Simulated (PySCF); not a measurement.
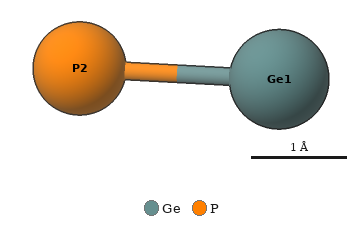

**Figure 1.** The structure as given in the input (ball-and-stick view, seen at a tilt; atoms are numbered from 1 in the order of the input). Sticks mark near contacts. Bond lengths as drawn: Ge–P 2.11 Å.

Geometry relaxation of GeP

The run: geometry relaxation of GeP, multiplicity 2. Method and program: ROHF/pcseg-1, optimize (PySCF 2.14.0).

Figures and captions count atoms from 1; the log counts them from 0 in places.

The input
```python
from pyscf import gto, scf
from pyscf.geomopt.geometric_solver import optimize

mol = gto.M(
    atom='Ge 0 0 0; P 0 0 2.114',
    basis='pcseg-1',
    charge=0,
    spin=1,
    symmetry=True,
    verbose=3,
)
mf = scf.ROHF(mol)
mf = mf.newton()
mf.kernel()
mol_eq = optimize(mf, maxsteps=30)
print('optimised geometry (angstrom)')
print(mol_eq.tostring('raw'))
print('orbital energies (hartree):', mf.mo_energy[..., max(0, mol.nelec[1]-3):mol.nelec[0]+3].round(4))
```

Launch command:
```bash
OMP_NUM_THREADS=1 python input.py
```

The program's output
```
converged SCF energy = -2415.72747803661
input.py

Current date and time:

#|     Arguments passed to driver run_optimizer():      |#
customengine              <pyscf.geomopt.geometric_solver.PySCFEngine object>
logIni                    [file]
maxiter                   30
----------------------------------------------------------
Custom engine selected.
Bonds will be generated from interatomic distances less than 1.20 times sum of covalent radii
6 internal coordinates being used (instead of 6 Cartesians)
Internal coordinate system (atoms numbered from 1):
Distance 1-2
Translation-X 1-2
Translation-Y 1-2
Translation-Z 1-2
Rotation-A 1-2
Rotation-B 1-2
Rotation-C 1-2
<class 'geometric.internal.Distance'> : 1
<class 'geometric.internal.TranslationX'> : 1
<class 'geometric.internal.TranslationY'> : 1
<class 'geometric.internal.TranslationZ'> : 1
<class 'geometric.internal.RotationA'> : 1
<class 'geometric.internal.RotationB'> : 1
<class 'geometric.internal.RotationC'> : 1
> ===== Optimization Info: ====
> Job type: Energy minimization
> Maximum number of optimization cycles: 30
> Initial / maximum trust radius (Angstrom): 0.100 / 0.300
> Convergence Criteria:
> Will converge when all 5 criteria are reached:
>  |Delta-E| < 1.00e-06
>  RMS-Grad  < 3.00e-04
>  Max-Grad  < 4.50e-04
>  RMS-Disp  < 1.20e-03
>  Max-Disp  < 1.80e-03
> === End Optimization Info ===

Geometry optimization cycle 1
Cartesian coordinates (Angstrom)
 Atom        New coordinates             dX        dY        dZ
  Ge   0.000000   0.000000   0.000000    0.000000  0.000000  0.000000
   P   0.000000   0.000000   2.114000    0.000000  0.000000  0.000000

WARN: Mole.unit (angstrom) is changed to Bohr

converged SCF energy = -2415.72747803664
--------------- SecondOrderSymAdaptedROHF_Scanner gradients ---------------
         x                y                z
0 Ge     0.0000000000     0.0000000000    -0.0311882438
1 P     0.0000000000     0.0000000000     0.0311882438
----------------------------------------------
cycle 1: E = -2415.72747804  dE = -2415.73  norm(grad) = 0.0441068
Step    0 : Gradient = 3.119e-02/3.119e-02 (rms/max) Energy = -2415.7274780366
Hessian Eigenvalues: 5.00000e-02 5.00000e-02 5.00000e-02 ... 5.00000e-02 5.00000e-02 2.42373e-01

Geometry optimization cycle 2
Cartesian coordinates (Angstrom)
 Atom        New coordinates             dX        dY        dZ
  Ge   0.000000   0.000000   0.034047    0.000000  0.000000  0.034047
   P   0.000000   0.000000   2.079953    0.000000  0.000000 -0.034047
converged SCF energy = -2415.72974490285
--------------- SecondOrderSymAdaptedROHF_Scanner gradients ---------------
         x                y                z
0 Ge     0.0000000000     0.0000000000    -0.0026797270
1 P     0.0000000000     0.0000000000     0.0026797270
----------------------------------------------
cycle 2: E = -2415.7297449  dE = -0.00226687  norm(grad) = 0.00378971
Step    1 : Displace = 3.405e-02/3.405e-02 (rms/max) Trust = 1.000e-01 (=) Grad = 2.680e-03/2.680e-03 (rms/max) E (change) = -2415.7297449029 (-2.267e-03) Quality = 1.130
Hessian Eigenvalues: 5.00000e-02 5.00000e-02 5.00000e-02 ... 5.00000e-02 5.00000e-02 2.21548e-01

Geometry optimization cycle 3
Cartesian coordinates (Angstrom)
 Atom        New coordinates             dX        dY        dZ
  Ge   0.000000   0.000000   0.037247    0.000000  0.000000  0.003200
   P   0.000000   0.000000   2.076753    0.000000  0.000000 -0.003200
converged SCF energy = -2415.729758515
--------------- SecondOrderSymAdaptedROHF_Scanner gradients ---------------
         x                y                z
0 Ge     0.0000000000     0.0000000000     0.0004453464
1 P     0.0000000000     0.0000000000    -0.0004453464
----------------------------------------------
cycle 3: E = -2415.72975851  dE = -1.36121e-05  norm(grad) = 0.000629815
Step    2 : Displace = 3.200e-03/3.200e-03 (rms/max) Trust = 1.414e-01 (+) Grad = 4.453e-04/4.453e-04 (rms/max) E (change) = -2415.7297585150 (-1.361e-05) Quality = 0.840
Hessian Eigenvalues: 5.00000e-02 5.00000e-02 5.00000e-02 ... 5.00000e-02 5.00000e-02 2.58367e-01

Geometry optimization cycle 4
Cartesian coordinates (Angstrom)
 Atom        New coordinates             dX        dY        dZ
  Ge   0.000000   0.000000   0.036791    0.000000  0.000000 -0.000456
   P   0.000000   0.000000   2.077209    0.000000  0.000000  0.000456
converged SCF energy = -2415.72975889015
--------------- SecondOrderSymAdaptedROHF_Scanner gradients ---------------
         x                y                z
0 Ge     0.0000000000     0.0000000000    -0.0000089938
1 P     0.0000000000     0.0000000000     0.0000089938
----------------------------------------------
cycle 4: E = -2415.72975889  dE = -3.75155e-07  norm(grad) = 1.27191e-05
```

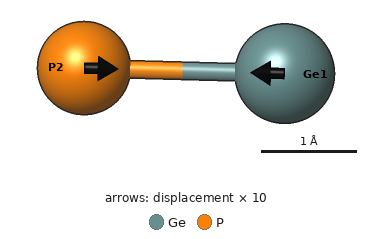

**Figure 2.** The starting structure with the displacements as black arrows, magnified 10 times (ball-and-stick view, seen at a tilt). The two geometries are laid on each other by the best rigid fit. The largest moves after the best rigid fit, 0.037 Å, are those of Ge1 and P2. By element the largest moves are Ge 0.037 Å, P 0.037 Å. Among the contacts that change: Ge1–P2 2.114 → 2.040 Å. (Atoms are counted from 1 in the order of the input.)

```
Step    3 : Displace = 4.561e-04/4.561e-04 (rms/max) Trust = 2.000e-01 (+) Grad = 8.994e-06/8.994e-06 (rms/max) E (change) = -2415.7297588902 (-3.752e-07) Quality = 0.977
Hessian Eigenvalues: 5.00000e-02 5.00000e-02 5.00000e-02 ... 5.00000e-02 5.00000e-02 2.58367e-01
Converged! =D

    #| If this code has benefited your research, please support us by citing: |#
    #| Wang, L.-P.; Song, C.C. (2016) "Geometry optimization made simple with |#
    #| translation and rotation coordinates", J. Chem, Phys. 144, 214108.     |#
    #|                                     |#
optimised geometry (angstrom)
Ge          0.00000000        0.00000000        0.03679116
P           0.00000000        0.00000000        2.07720884
orbital energies (hartree): [-0.53   -0.3197 -0.3197 -0.2239  0.0228  0.0228  0.1587]
```

Results in brief

```tsv
quantity	value
outcome	converged
SCF energy at the first geometry	−2415.727478 hartree
hardware	1 CPU thread, shared host
wall time	8.8 s
```

Hardware used: one thread of Intel Xeon 6975P-C. The machine was shared with other jobs.
